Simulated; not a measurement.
# Where the states of glassy 70SiO₂-12CaO-18Li₂O (mol %) lie

Glassy 70SiO₂-12CaO-18Li₂O (mol %). The cell has 95 atoms. It was melted and quenched with a classical force field, then relaxed with the functional used here. An r²SCAN calculation by the program (a plane-wave cutoff of 500 eV and the Γ point alone). The curves show what each element contributes.

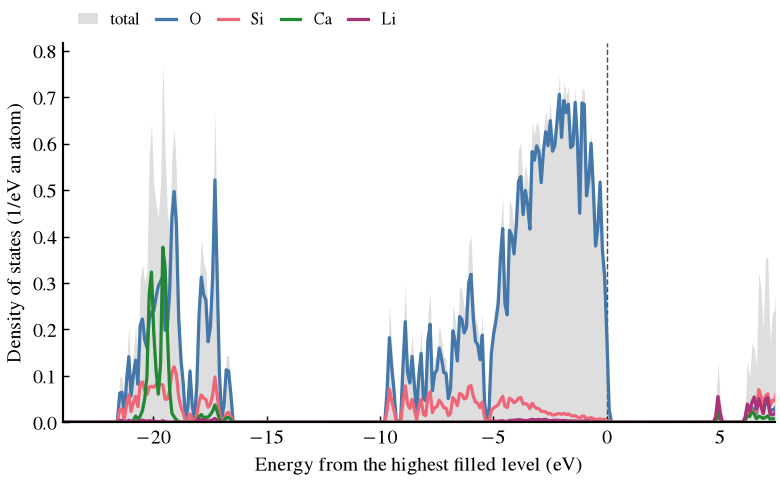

Filled and empty levels are 4.9 eV apart. Only the Γ point was run; other k-points may narrow this a little. The uppermost 1.5 eV of filled states are almost all O p. The coloured curves come from projections on atomic orbitals, which miss part of the empty states. The lone peak at 4.9 eV is a single level: the Γ point catches only the bottom of that band, and more k-points would fill the empty stretch above it. r²SCAN as a rule gives too small a gap. Another cell of the same composition would give somewhat different levels, above all at the edges of the gap, where single levels can stand apart from the rest.

Cost of the run (SCF and DOS, r2SCAN, Li12Ca4Si23O56, 95 atoms, k-mesh 1×1×1, cutoff 500 eV): 25 s of wall time on 4 threads of AMD EPYC 9R14 (Zen 4), shared host.
